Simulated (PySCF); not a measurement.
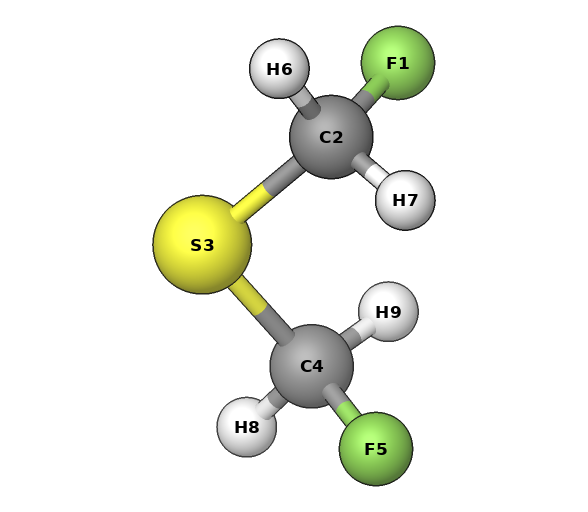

The geometry was computed by an optimisation with PBE0-D3(BJ)/def2-SVP. No frequency run is at hand to confirm it as a minimum. Properties computed with B3LYP/pcJ-1 indirect spin-spin coupling, non-relativistic, gas phase (PySCF 2.14.0). Isotopes: 13C, 19F, 1H, 33S.

Give the spin–spin coupling constants of these pairs, with the number of bonds between them: C2/H6, C2/S3, F1/S3, F1/H6, S3/H8, S3/H6, H6/H7, C2/F5, C4/H7, C4/H6.

```
  pair  bonds apart  J (Hz)
C2, H6            1   169.6
C2, S3            1   −18.4
F1, S3            2    25.4
F1, H6            2    53.9
S3, H8            2     9.8
S3, H6            2     9.8
H6, H7            2   −10.1
C2, F5            3    −3.6
C4, H7            3     6.7
C4, H6            3     7.0
```

Density functionals are unreliable for couplings to fluorine, so those rows may be far off.

Run time: the B3LYP/pcJ-1 indirect spin-spin coupling run behind this (9 atoms in its input) took 32 s of wall time on one thread (processor not recorded).
